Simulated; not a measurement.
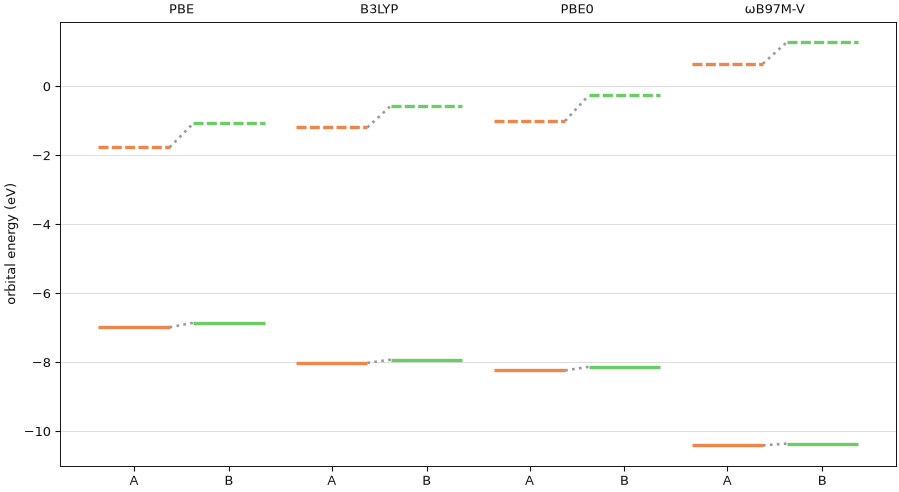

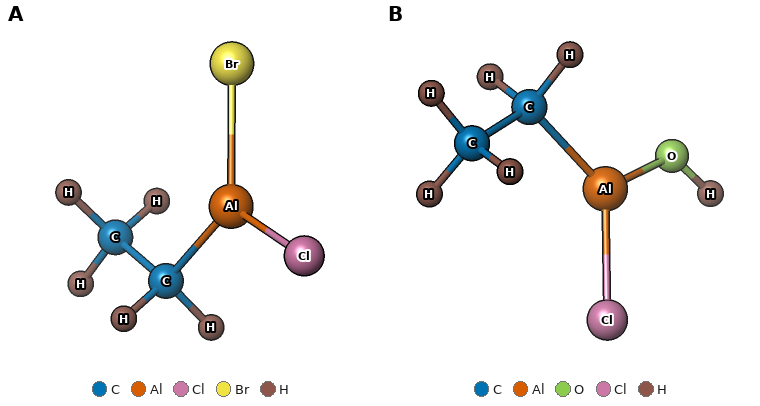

One change: A, C₂H₅AlBrCl (SMILES C[CH2][Al]([Cl])[Br]), becomes B, C₂H₆AlClO (SMILES C[CH2][Al]([OH])[Cl]). Br on Al is replaced by OH. HOMO (solid) and LUMO (dashed) computed in def2-TZVPP at PBE0-D4/def2-TZVP geometries, both minima by their frequencies, gas phase. Empty levels above zero depend strongly on the basis.

Question: What does the change do to HOMO and LUMO?

Answer: PBE: the HOMO rises by 0.13 eV, the LUMO rises by 0.69 eV, and the separation goes from 5.22 to 5.78 eV. B3LYP: the HOMO rises by 0.09 eV, the LUMO rises by 0.63 eV, and the separation goes from 6.83 to 7.37 eV. PBE0: the HOMO rises by 0.10 eV, the LUMO rises by 0.75 eV, and the separation goes from 7.23 to 7.88 eV. ωB97M-V: the HOMO rises by 0.05 eV, the LUMO rises by 0.62 eV, and the separation goes from 11.07 to 11.63 eV.

Question: Do the functionals agree on the effect?

Answer: They agree on the direction for both levels; the HOMO shift lies between 0.05 and 0.13 eV and the LUMO shift between 0.62 and 0.75 eV, while the separations themselves differ by up to 5.9 eV between functionals.

Known limits of this run: one conformer of each flexible molecule.
